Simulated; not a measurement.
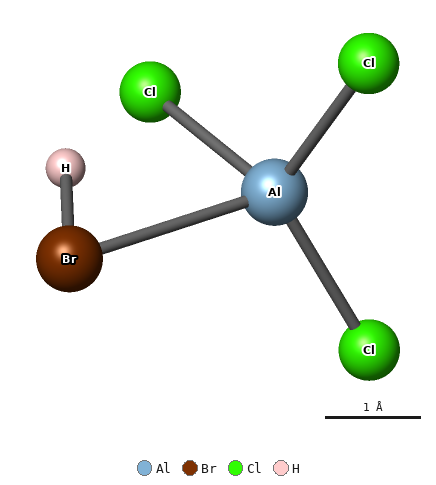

*The structure as given in the input (ball-and-stick view, seen at a tilt). Sticks mark near contacts.*

Molecular dynamics of AlHBrCl$_{3}$ (part 1 of 4)

- system: AlHBrCl$_{3}$
- method: RKS PBE-D4/def2-SVP

It belongs to a series of runs on one base structure; here: dynamics from the highest image of the converged band.

**Input file**
```yaml
crystal:
  periodic: [false, false, false]
  atoms:
    - { symbol: Al, position_ang: [-0.299422, 0.439647, -0.317121] }
    - { symbol: Br, position_ang: [1.746345, -0.960499, -0.365184] }
    - { symbol: Cl, position_ang: [-1.602265, -0.124032, -1.867456] }
    - { symbol: Cl, position_ang: [0.196029, 2.455819, 0.0124] }
    - { symbol: H, position_ang: [0.692934, -1.150025, 0.918157] }
    - { symbol: Cl, position_ang: [-0.733722, -0.660811, 1.619104] }
basis:
  gaussian: { orbitals: def2-SVP }
hamiltonian:
  xc: pbe
  dispersion: d4
md:
  timestep: 0.5
  n_steps: 200
  ensemble: nve
  temperature: 100.0
  initial_velocities: maxwell_boltzmann
  seed: 8808
```

Run on 2 threads of Intel Xeon (Sapphire Rapids), 16 GiB of memory available, shared host.

Command:
```bash
dft run input.yaml --threads 2 --pin off --max-ram 3072MiB --backend cpu --events-out ev --progress --plain --runs-dir out
```

**What the program printed**
```
Engine: dft, x86_64-unknown-linux-gnu
Functional definition: PBE
  parameter kappa = 0.804
  parameter beta = 0.06672455060314922
  exchange = pbe_x(kappa = kappa, mu = beta*pi^2/3)
  correlation = pbe_c(beta = beta)
1181 factors; their error is unknown
mean field evaluation 1: about -114180.6867 eV, gradient 1.9e1 eV
mean field evaluation 2: about -114180.0931 eV, gradient 2.4e1 eV
mean field evaluation 4: about -114181.5545 eV, gradient 8.7e-1 eV
mean field evaluation 8: about -114181.4521 eV, gradient 3.7e-2 eV
mean field -114181.45210464 eV, -4196.0909698774 hartree, gradient 7.6e-5 eV, S^2 0.000000; 0 other end points of the search recorded, 0 dependent functions left out
the calculation of the forces begins
reference -114181.45213914 eV, -4196.0909711454 hartree; 50, 50 occupied and 59, 59 virtual orbitals, 1181 factors
md step     0: t =     0.00 fs  T =   100.0 K  F+E_penalty+E_count = -114181.71115447 eV  E_kin = 0.051704 eV  conserved = -114181.65945047 eV  (23 SCF iters)
these checks for a lower state are left out or cut short: starts, cluster_reference, orbital_swaps, neighbouring_geometries, increment
1181 factors; their error is unknown
mean field evaluation 16: about -114181.5556 eV, gradient 4.7e-4 eV
mean field -114181.45215059 eV, -4196.0909715660 hartree, gradient 7.0e-5 eV, S^2 0.000000; 0 other end points of the search recorded, 0 dependent functions left out
the calculation of the forces begins
reference -114181.45218509 eV, -4196.0909728340 hartree; 50, 50 occupied and 59, 59 virtual orbitals, 1181 factors
md step     1: t =     0.50 fs  T =   100.1 K  F+E_penalty+E_count = -114181.71118782 eV  E_kin = 0.051737 eV  conserved = -114181.65945063 eV  (25 SCF iters)
[... from here on the SCF iterations and repeated set-up lines of each step are left out, up to the last step ...]
md step     2: t =     1.00 fs  T =   100.0 K  F+E_penalty+E_count = -114181.71117016 eV  E_kin = 0.051719 eV  conserved = -114181.65945080 eV  (25 SCF iters)
md step     3: t =     1.50 fs  T =    99.9 K  F+E_penalty+E_count = -114181.71110003 eV  E_kin = 0.051649 eV  conserved = -114181.65945088 eV  (26 SCF iters)
md step     4: t =     2.00 fs  T =    99.7 K  F+E_penalty+E_count = -114181.71097684 eV  E_kin = 0.051526 eV  conserved = -114181.65945098 eV  (26 SCF iters)
md step     5: t =     2.50 fs  T =    99.3 K  F+E_penalty+E_count = -114181.71080049 eV  E_kin = 0.051350 eV  conserved = -114181.65945096 eV  (25 SCF iters)
md step     6: t =     3.00 fs  T =    98.9 K  F+E_penalty+E_count = -114181.71057175 eV  E_kin = 0.051121 eV  conserved = -114181.65945067 eV  (26 SCF iters)
md step     7: t =     3.50 fs  T =    98.3 K  F+E_penalty+E_count = -114181.71029298 eV  E_kin = 0.050842 eV  conserved = -114181.65945059 eV  (25 SCF iters)
md step     8: t =     4.00 fs  T =    97.7 K  F+E_penalty+E_count = -114181.70996681 eV  E_kin = 0.050516 eV  conserved = -114181.65945041 eV  (25 SCF iters)
md step     9: t =     4.50 fs  T =    97.0 K  F+E_penalty+E_count = -114181.70959725 eV  E_kin = 0.050147 eV  conserved = -114181.65945015 eV  (25 SCF iters)
md step    10: t =     5.00 fs  T =    96.2 K  F+E_penalty+E_count = -114181.70918939 eV  E_kin = 0.049740 eV  conserved = -114181.65944983 eV  (25 SCF iters)
md step    11: t =     5.50 fs  T =    95.4 K  F+E_penalty+E_count = -114181.70874927 eV  E_kin = 0.049300 eV  conserved = -114181.65944938 eV  (25 SCF iters)
md step    12: t =     6.00 fs  T =    94.5 K  F+E_penalty+E_count = -114181.70828398 eV  E_kin = 0.048835 eV  conserved = -114181.65944894 eV  (25 SCF iters)
md step    13: t =     6.50 fs  T =    93.5 K  F+E_penalty+E_count = -114181.70780120 eV  E_kin = 0.048353 eV  conserved = -114181.65944847 eV  (25 SCF iters)
md step    14: t =     7.00 fs  T =    92.6 K  F+E_penalty+E_count = -114181.70730908 eV  E_kin = 0.047861 eV  conserved = -114181.65944798 eV  (25 SCF iters)
md step    15: t =     7.50 fs  T =    91.6 K  F+E_penalty+E_count = -114181.70681592 eV  E_kin = 0.047368 eV  conserved = -114181.65944750 eV  (25 SCF iters)
md step    16: t =     8.00 fs  T =    90.7 K  F+E_penalty+E_count = -114181.70632977 eV  E_kin = 0.046883 eV  conserved = -114181.65944706 eV  (25 SCF iters)
md step    17: t =     8.50 fs  T =    89.8 K  F+E_penalty+E_count = -114181.70585805 eV  E_kin = 0.046411 eV  conserved = -114181.65944667 eV  (22 SCF iters)
md step    18: t =     9.00 fs  T =    88.9 K  F+E_penalty+E_count = -114181.70540717 eV  E_kin = 0.045961 eV  conserved = -114181.65944636 eV  (24 SCF iters)
md step    19: t =     9.50 fs  T =    88.1 K  F+E_penalty+E_count = -114181.70498186 eV  E_kin = 0.045536 eV  conserved = -114181.65944587 eV  (22 SCF iters)
md step    20: t =    10.00 fs  T =    87.3 K  F+E_penalty+E_count = -114181.70458609 eV  E_kin = 0.045140 eV  conserved = -114181.65944577 eV  (22 SCF iters)
md step    21: t =    10.50 fs  T =    86.6 K  F+E_penalty+E_count = -114181.70422118 eV  E_kin = 0.044775 eV  conserved = -114181.65944579 eV  (22 SCF iters)
md step    22: t =    11.00 fs  T =    86.0 K  F+E_penalty+E_count = -114181.70388689 eV  E_kin = 0.044441 eV  conserved = -114181.65944592 eV  (21 SCF iters)
md step    23: t =    11.50 fs  T =    85.4 K  F+E_penalty+E_count = -114181.70358127 eV  E_kin = 0.044135 eV  conserved = -114181.65944614 eV  (21 SCF iters)
md step    24: t =    12.00 fs  T =    84.8 K  F+E_penalty+E_count = -114181.70330089 eV  E_kin = 0.043854 eV  conserved = -114181.65944642 eV  (21 SCF iters)
md step    25: t =    12.50 fs  T =    84.3 K  F+E_penalty+E_count = -114181.70304126 eV  E_kin = 0.043595 eV  conserved = -114181.65944673 eV  (21 SCF iters)
md step    26: t =    13.00 fs  T =    83.8 K  F+E_penalty+E_count = -114181.70279737 eV  E_kin = 0.043350 eV  conserved = -114181.65944705 eV  (21 SCF iters)
md step    27: t =    13.50 fs  T =    83.4 K  F+E_penalty+E_count = -114181.70256411 eV  E_kin = 0.043117 eV  conserved = -114181.65944734 eV  (21 SCF iters)
md step    28: t =    14.00 fs  T =    83.0 K  F+E_penalty+E_count = -114181.70233694 eV  E_kin = 0.042889 eV  conserved = -114181.65944756 eV  (21 SCF iters)
md step    29: t =    14.50 fs  T =    82.5 K  F+E_penalty+E_count = -114181.70211244 eV  E_kin = 0.042665 eV  conserved = -114181.65944777 eV  (21 SCF iters)
md step    30: t =    15.00 fs  T =    82.1 K  F+E_penalty+E_count = -114181.70188841 eV  E_kin = 0.042441 eV  conserved = -114181.65944779 eV  (21 SCF iters)
md step    31: t =    15.50 fs  T =    81.7 K  F+E_penalty+E_count = -114181.70166464 eV  E_kin = 0.042217 eV  conserved = -114181.65944769 eV  (21 SCF iters)
md step    32: t =    16.00 fs  T =    81.2 K  F+E_penalty+E_count = -114181.70144273 eV  E_kin = 0.041995 eV  conserved = -114181.65944748 eV  (21 SCF iters)
md step    33: t =    16.50 fs  T =    80.8 K  F+E_penalty+E_count = -114181.70122600 eV  E_kin = 0.041779 eV  conserved = -114181.65944708 eV  (18 SCF iters)
md step    34: t =    17.00 fs  T =    80.4 K  F+E_penalty+E_count = -114181.70101975 eV  E_kin = 0.041573 eV  conserved = -114181.65944674 eV  (18 SCF iters)
md step    35: t =    17.50 fs  T =    80.0 K  F+E_penalty+E_count = -114181.70083017 eV  E_kin = 0.041384 eV  conserved = -114181.65944635 eV  (18 SCF iters)
md step    36: t =    18.00 fs  T =    79.7 K  F+E_penalty+E_count = -114181.70066433 eV  E_kin = 0.041218 eV  conserved = -114181.65944595 eV  (18 SCF iters)
md step    37: t =    18.50 fs  T =    79.5 K  F+E_penalty+E_count = -114181.70052949 eV  E_kin = 0.041084 eV  conserved = -114181.65944557 eV  (18 SCF iters)
md step    38: t =    19.00 fs  T =    79.3 K  F+E_penalty+E_count = -114181.70043245 eV  E_kin = 0.040987 eV  conserved = -114181.65944526 eV  (18 SCF iters)
md step    39: t =    19.50 fs  T =    79.2 K  F+E_penalty+E_count = -114181.70037897 eV  E_kin = 0.040934 eV  conserved = -114181.65944505 eV  (18 SCF iters)
md step    40: t =    20.00 fs  T =    79.2 K  F+E_penalty+E_count = -114181.70037320 eV  E_kin = 0.040928 eV  conserved = -114181.65944495 eV  (21 SCF iters)
md step    41: t =    20.50 fs  T =    79.2 K  F+E_penalty+E_count = -114181.70041723 eV  E_kin = 0.040972 eV  conserved = -114181.65944497 eV  (21 SCF iters)
md step    42: t =    21.00 fs  T =    79.4 K  F+E_penalty+E_count = -114181.70051073 eV  E_kin = 0.041066 eV  conserved = -114181.65944508 eV  (25 SCF iters)
md step    43: t =    21.50 fs  T =    79.7 K  F+E_penalty+E_count = -114181.70065106 eV  E_kin = 0.041206 eV  conserved = -114181.65944542 eV  (21 SCF iters)
md step    44: t =    22.00 fs  T =    80.0 K  F+E_penalty+E_count = -114181.70083299 eV  E_kin = 0.041387 eV  conserved = -114181.65944592 eV  (21 SCF iters)
md step    45: t =    22.50 fs  T =    80.5 K  F+E_penalty+E_count = -114181.70104908 eV  E_kin = 0.041603 eV  conserved = -114181.65944652 eV  (21 SCF iters)
md step    46: t =    23.00 fs  T =    80.9 K  F+E_penalty+E_count = -114181.70129004 eV  E_kin = 0.041843 eV  conserved = -114181.65944698 eV  (21 SCF iters)
md step    47: t =    23.50 fs  T =    81.4 K  F+E_penalty+E_count = -114181.70154606 eV  E_kin = 0.042098 eV  conserved = -114181.65944764 eV  (21 SCF iters)
md step    48: t =    24.00 fs  T =    81.9 K  F+E_penalty+E_count = -114181.70180643 eV  E_kin = 0.042358 eV  conserved = -114181.65944829 eV  (21 SCF iters)
md step    49: t =    24.50 fs  T =    82.4 K  F+E_penalty+E_count = -114181.70206109 eV  E_kin = 0.042612 eV  conserved = -114181.65944886 eV  (21 SCF iters)
md step    50: t =    25.00 fs  T =    82.9 K  F+E_penalty+E_count = -114181.70230154 eV  E_kin = 0.042852 eV  conserved = -114181.65944949 eV  (21 SCF iters)
md step    51: t =    25.50 fs  T =    83.3 K  F+E_penalty+E_count = -114181.70252057 eV  E_kin = 0.043071 eV  conserved = -114181.65944955 eV  (21 SCF iters)
md step    52: t =    26.00 fs  T =    83.7 K  F+E_penalty+E_count = -114181.70271496 eV  E_kin = 0.043265 eV  conserved = -114181.65944962 eV  (21 SCF iters)
md step    53: t =    26.50 fs  T =    84.0 K  F+E_penalty+E_count = -114181.70288376 eV  E_kin = 0.043434 eV  conserved = -114181.65944948 eV  (21 SCF iters)
md step    54: t =    27.00 fs  T =    84.3 K  F+E_penalty+E_count = -114181.70302943 eV  E_kin = 0.043580 eV  conserved = -114181.65944915 eV  (21 SCF iters)
md step    55: t =    27.50 fs  T =    84.5 K  F+E_penalty+E_count = -114181.70315740 eV  E_kin = 0.043709 eV  conserved = -114181.65944867 eV  (21 SCF iters)
md step    56: t =    28.00 fs  T =    84.8 K  F+E_penalty+E_count = -114181.70327547 eV  E_kin = 0.043827 eV  conserved = -114181.65944810 eV  (21 SCF iters)
md step    57: t =    28.50 fs  T =    85.0 K  F+E_penalty+E_count = -114181.70339291 eV  E_kin = 0.043945 eV  conserved = -114181.65944749 eV  (21 SCF iters)
md step    58: t =    29.00 fs  T =    85.2 K  F+E_penalty+E_count = -114181.70351938 eV  E_kin = 0.044072 eV  conserved = -114181.65944693 eV  (21 SCF iters)
md step    59: t =    29.50 fs  T =    85.5 K  F+E_penalty+E_count = -114181.70366372 eV  E_kin = 0.044217 eV  conserved = -114181.65944649 eV  (21 SCF iters)
md step    60: t =    30.00 fs  T =    85.8 K  F+E_penalty+E_count = -114181.70383279 eV  E_kin = 0.044387 eV  conserved = -114181.65944624 eV  (21 SCF iters)
md step    61: t =    30.50 fs  T =    86.2 K  F+E_penalty+E_count = -114181.70403050 eV  E_kin = 0.044584 eV  conserved = -114181.65944624 eV  (21 SCF iters)
md step    62: t =    31.00 fs  T =    86.7 K  F+E_penalty+E_count = -114181.70425711 eV  E_kin = 0.044811 eV  conserved = -114181.65944646 eV  (21 SCF iters)
md step    63: t =    31.50 fs  T =    87.2 K  F+E_penalty+E_count = -114181.70450912 eV  E_kin = 0.045062 eV  conserved = -114181.65944690 eV  (21 SCF iters)
md step    64: t =    32.00 fs  T =    87.7 K  F+E_penalty+E_count = -114181.70477943 eV  E_kin = 0.045332 eV  conserved = -114181.65944752 eV  (21 SCF iters)
md step    65: t =    32.50 fs  T =    88.2 K  F+E_penalty+E_count = -114181.70505804 eV  E_kin = 0.045610 eV  conserved = -114181.65944831 eV  (19 SCF iters)
md step    66: t =    33.00 fs  T =    88.7 K  F+E_penalty+E_count = -114181.70533309 eV  E_kin = 0.045884 eV  conserved = -114181.65944916 eV  (18 SCF iters)
md step    67: t =    33.50 fs  T =    89.2 K  F+E_penalty+E_count = -114181.70559214 eV  E_kin = 0.046142 eV  conserved = -114181.65944994 eV  (24 SCF iters)
md step    68: t =    34.00 fs  T =    89.7 K  F+E_penalty+E_count = -114181.70582345 eV  E_kin = 0.046373 eV  conserved = -114181.65945043 eV  (21 SCF iters)
md step    69: t =    34.50 fs  T =    90.1 K  F+E_penalty+E_count = -114181.70601764 eV  E_kin = 0.046567 eV  conserved = -114181.65945084 eV  (21 SCF iters)
md step    70: t =    35.00 fs  T =    90.4 K  F+E_penalty+E_count = -114181.70616811 eV  E_kin = 0.046717 eV  conserved = -114181.65945101 eV  (21 SCF iters)
md step    71: t =    35.50 fs  T =    90.6 K  F+E_penalty+E_count = -114181.70627216 eV  E_kin = 0.046821 eV  conserved = -114181.65945093 eV  (21 SCF iters)
md step    72: t =    36.00 fs  T =    90.7 K  F+E_penalty+E_count = -114181.70633122 eV  E_kin = 0.046881 eV  conserved = -114181.65945059 eV  (21 SCF iters)
md step    73: t =    36.50 fs  T =    90.7 K  F+E_penalty+E_count = -114181.70635066 eV  E_kin = 0.046901 eV  conserved = -114181.65945006 eV  (21 SCF iters)
md step    74: t =    37.00 fs  T =    90.7 K  F+E_penalty+E_count = -114181.70633924 eV  E_kin = 0.046890 eV  conserved = -114181.65944935 eV  (21 SCF iters)
md step    75: t =    37.50 fs  T =    90.6 K  F+E_penalty+E_count = -114181.70630831 eV  E_kin = 0.046860 eV  conserved = -114181.65944855 eV  (21 SCF iters)
md step    76: t =    38.00 fs  T =    90.6 K  F+E_penalty+E_count = -114181.70627068 eV  E_kin = 0.046823 eV  conserved = -114181.65944773 eV  (21 SCF iters)
md step    77: t =    38.50 fs  T =    90.5 K  F+E_penalty+E_count = -114181.70623932 eV  E_kin = 0.046792 eV  conserved = -114181.65944700 eV  (21 SCF iters)
md step    78: t =    39.00 fs  T =    90.5 K  F+E_penalty+E_count = -114181.70622611 eV  E_kin = 0.046780 eV  conserved = -114181.65944639 eV  (21 SCF iters)
md step    79: t =    39.50 fs  T =    90.5 K  F+E_penalty+E_count = -114181.70624076 eV  E_kin = 0.046795 eV  conserved = -114181.65944600 eV  (21 SCF iters)
md step    80: t =    40.00 fs  T =    90.6 K  F+E_penalty+E_count = -114181.70628973 eV  E_kin = 0.046844 eV  conserved = -114181.65944583 eV  (21 SCF iters)
md step    81: t =    40.50 fs  T =    90.8 K  F+E_penalty+E_count = -114181.70637563 eV  E_kin = 0.046930 eV  conserved = -114181.65944592 eV  (21 SCF iters)
md step    82: t =    41.00 fs  T =    91.0 K  F+E_penalty+E_count = -114181.70649703 eV  E_kin = 0.047051 eV  conserved = -114181.65944645 eV  (21 SCF iters)
md step    83: t =    41.50 fs  T =    91.3 K  F+E_penalty+E_count = -114181.70664778 eV  E_kin = 0.047201 eV  conserved = -114181.65944693 eV  (21 SCF iters)
md step    84: t =    42.00 fs  T =    91.6 K  F+E_penalty+E_count = -114181.70681901 eV  E_kin = 0.047371 eV  conserved = -114181.65944769 eV  (21 SCF iters)
md step    85: t =    42.50 fs  T =    92.0 K  F+E_penalty+E_count = -114181.70699863 eV  E_kin = 0.047550 eV  conserved = -114181.65944854 eV  (21 SCF iters)
md step    86: t =    43.00 fs  T =    92.3 K  F+E_penalty+E_count = -114181.70717331 eV  E_kin = 0.047724 eV  conserved = -114181.65944940 eV  (21 SCF iters)
md step    87: t =    43.50 fs  T =    92.6 K  F+E_penalty+E_count = -114181.70732984 eV  E_kin = 0.047880 eV  conserved = -114181.65945015 eV  (21 SCF iters)
md step    88: t =    44.00 fs  T =    92.8 K  F+E_penalty+E_count = -114181.70745677 eV  E_kin = 0.048006 eV  conserved = -114181.65945066 eV  (21 SCF iters)
md step    89: t =    44.50 fs  T =    93.0 K  F+E_penalty+E_count = -114181.70754617 eV  E_kin = 0.048095 eV  conserved = -114181.65945090 eV  (21 SCF iters)
md step    90: t =    45.00 fs  T =    93.1 K  F+E_penalty+E_count = -114181.70759475 eV  E_kin = 0.048144 eV  conserved = -114181.65945080 eV  (24 SCF iters)
md step    91: t =    45.50 fs  T =    93.1 K  F+E_penalty+E_count = -114181.70760488 eV  E_kin = 0.048155 eV  conserved = -114181.65945032 eV  (21 SCF iters)
md step    92: t =    46.00 fs  T =    93.1 K  F+E_penalty+E_count = -114181.70758487 eV  E_kin = 0.048135 eV  conserved = -114181.65944954 eV  (21 SCF iters)
md step    93: t =    46.50 fs  T =    93.0 K  F+E_penalty+E_count = -114181.70754825 eV  E_kin = 0.048100 eV  conserved = -114181.65944845 eV  (21 SCF iters)
md step    94: t =    47.00 fs  T =    93.0 K  F+E_penalty+E_count = -114181.70751282 eV  E_kin = 0.048066 eV  conserved = -114181.65944722 eV  (21 SCF iters)
md step    95: t =    47.50 fs  T =    92.9 K  F+E_penalty+E_count = -114181.70749845 eV  E_kin = 0.048052 eV  conserved = -114181.65944599 eV  (21 SCF iters)
md step    96: t =    48.00 fs  T =    93.0 K  F+E_penalty+E_count = -114181.70752475 eV  E_kin = 0.048080 eV  conserved = -114181.65944494 eV  (21 SCF iters)
md step    97: t =    48.50 fs  T =    93.2 K  F+E_penalty+E_count = -114181.70760850 eV  E_kin = 0.048164 eV  conserved = -114181.65944421 eV  (21 SCF iters)
md step    98: t =    49.00 fs  T =    93.5 K  F+E_penalty+E_count = -114181.70776129 eV  E_kin = 0.048317 eV  conserved = -114181.65944386 eV  (21 SCF iters)
md step    99: t =    49.50 fs  T =    93.9 K  F+E_penalty+E_count = -114181.70798807 eV  E_kin = 0.048544 eV  conserved = -114181.65944403 eV  (21 SCF iters)
md step   100: t =    50.00 fs  T =    94.5 K  F+E_penalty+E_count = -114181.70828605 eV  E_kin = 0.048841 eV  conserved = -114181.65944465 eV  (21 SCF iters)
md step   101: t =    50.50 fs  T =    95.2 K  F+E_penalty+E_count = -114181.70864526 eV  E_kin = 0.049200 eV  conserved = -114181.65944562 eV  (21 SCF iters)
md step   102: t =    51.00 fs  T =    95.9 K  F+E_penalty+E_count = -114181.70905000 eV  E_kin = 0.049603 eV  conserved = -114181.65944685 eV  (18 SCF iters)
md step   103: t =    51.50 fs  T =    96.8 K  F+E_penalty+E_count = -114181.70948094 eV  E_kin = 0.050033 eV  conserved = -114181.65944815 eV  (18 SCF iters)
md step   104: t =    52.00 fs  T =    97.6 K  F+E_penalty+E_count = -114181.70991804 eV  E_kin = 0.050469 eV  conserved = -114181.65944932 eV  (18 SCF iters)
md step   105: t =    52.50 fs  T =    98.4 K  F+E_penalty+E_count = -114181.71034341 eV  E_kin = 0.050893 eV  conserved = -114181.65945019 eV  (18 SCF iters)
md step   106: t =    53.00 fs  T =    99.2 K  F+E_penalty+E_count = -114181.71074385 eV  E_kin = 0.051293 eV  conserved = -114181.65945065 eV  (18 SCF iters)
```

The PBE-D4/def2-SVP dynamics run behind this (6 atoms in its input) took 6.1 min of wall time on 2 threads of Intel Xeon Platinum 8488C (Sapphire Rapids). The machine was shared, so the time is rough. The program was a development build.
